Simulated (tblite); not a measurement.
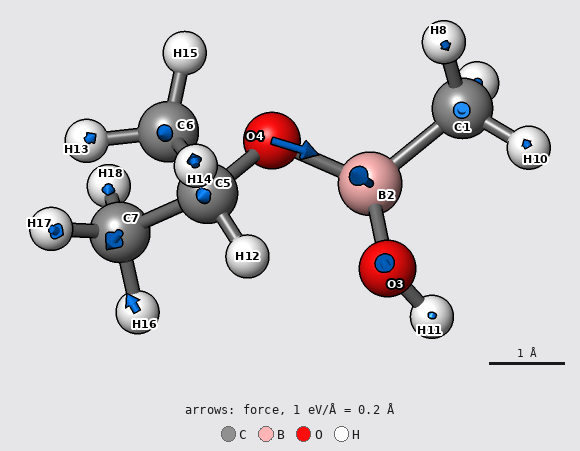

Starting geometry of C4H11BO2 with the computed forces as blue arrows. The picture is a ball-and-stick view, seen at a tilt.

Computed with GFN2-xTB geometry optimisation, gas phase in tblite. 

What follows when this structure is relaxed?

Answer. It isn't relaxed: the largest force vector, on O atoms, is 3.53 eV/Å. The final displacements have little in common with the starting forces (cosine between the two patterns 0.26). The largest move after the best rigid fit is that of an H atom, 0.94 Å. Largest moves by element: H 0.94 Å, O 0.69 Å, B 0.36 Å, C 0.33 Å. Among the contacts that change: B–O 1.450 → 1.343 Å, B–O 1.474 → 1.369 Å, C–H 1.140 → 1.087 Å, C–O 1.377 → 1.422 Å. Among the angles between lasting bonds that change: B–O–C 113.5° → 123.5°, C–B–O 113.2° → 122.3°, H–C–H 113.8° → 107.8°. Groups turn about C–C by about 55°, C–C by about 35°, C–O by about 30°. The energy falls by 38.3 kcal/mol in 133 geometry steps.

The GFN2-xTB geometry optimisation behind this (18 atoms in its input) took 0.75 s of wall time on one thread of Arm Neoverse V1, with a peak memory of 0.18 GiB. The host was shared with other jobs, which can slow a run.
